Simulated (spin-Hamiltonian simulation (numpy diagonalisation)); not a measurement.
# Powder EPR of a silicon-centred radical at 9.4 GHz

The curve is the simulated first-derivative EPR signal of a silicon-centred radical in a powder at 9.4 GHz. The parameters are chosen ones, not those of a real sample.

Parameters: spin S = 1/2; g = 2.0079, 2.0082 and 2.0019 along x, y and z; A⊥(²⁹Si) = −1082 MHz and A∥(²⁹Si) = −1250 MHz for the 4.7 % of Si atoms that are ²⁹Si; one neighbouring Br atom with an isotropic coupling of 200 MHz and a dipolar one of 30.0 MHz to ⁸¹Br; line width 0.44 mT from peak to peak.

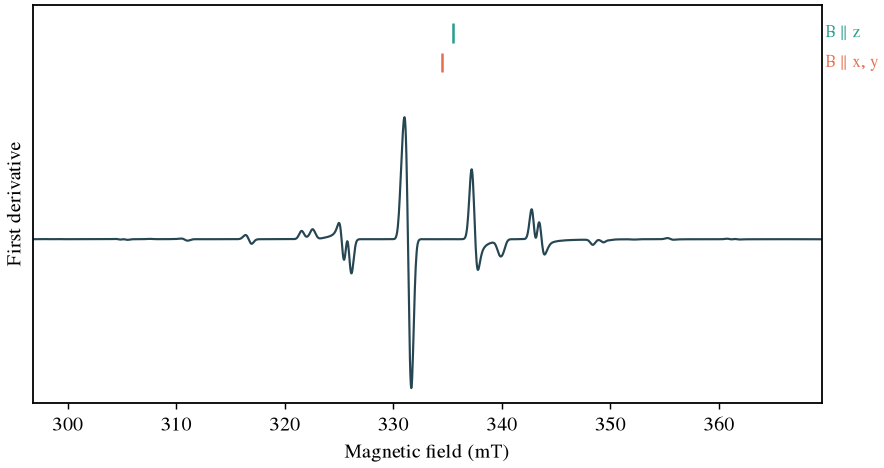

The marks above the curve show where single crystallites absorb with the field along the named axis, hyperfine splitting left out, without the splitting by neighbouring nuclei. Only 4.7 % of Si atoms are ²⁹Si, so its hyperfine splitting of 38 to 45 mT shows in weak satellites beside a strong signal from atoms without a nuclear spin. The neighbouring Br atom divides every line further, ⁸¹Br by steps of 7.1 mT on average over all directions and ⁷⁹Br by a 7 % smaller one.
